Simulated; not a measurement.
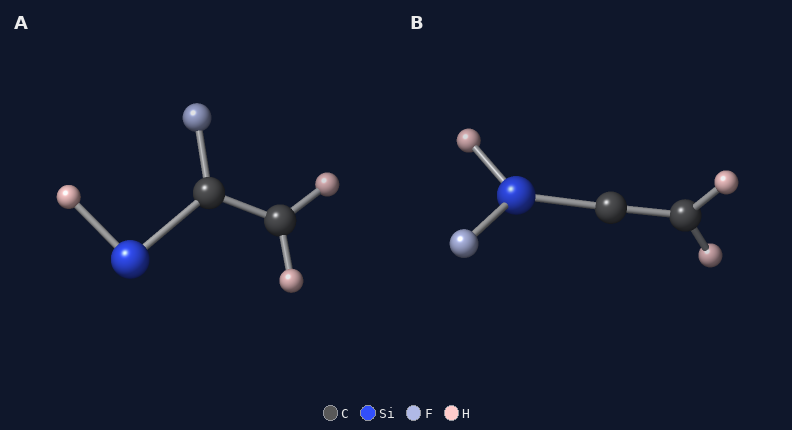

2 stationary structures of one formula. Geometries: PBE0-D4/def2-TZVP. Electronic energies: PBE-D4/def2-TZVPP, without zero-point energy. No frequency run is at hand to confirm each as a minimum. Each is one conformer, not always the lowest.

### Which structure is the most stable?

B is lowest (Cs); A lies 33.9 kcal/mol above it (Cs).

Give E(B) − E(A) in kcal/mol at these levels too: PBE0-D4/def2-TZVPP; r2SCAN-D4/def2-TZVPP; PBE0-D4/def2-TZVP; RHF-CCSD(T) (frozen core)/def2-TZVPP; ωB97M-V/def2-TZVPP; PBE-D4/def2-TZVPP; B3LYP-D4/def2-TZVPP.

| level | E(B) − E(A) (kcal/mol) |
| --- | --- |
| PBE0-D4/def2-TZVPP | −33.9 |
| r2SCAN-D4/def2-TZVPP | −38.8 |
| PBE0-D4/def2-TZVP | −33.8 |
| RHF-CCSD(T) (frozen core)/def2-TZVPP | −35.6 |
| ωB97M-V/def2-TZVPP | −33.2 |
| PBE-D4/def2-TZVPP | −33.9 |
| B3LYP-D4/def2-TZVPP | −35.1 |

Run times: 14 timed runs behind this (inputs of 7 atoms) needed 1.8 to 47 s of wall time each (median 4.1 s), on 2 threads of Arm Neoverse V1. The hosts were shared, so the times are rough. The program was a development build.
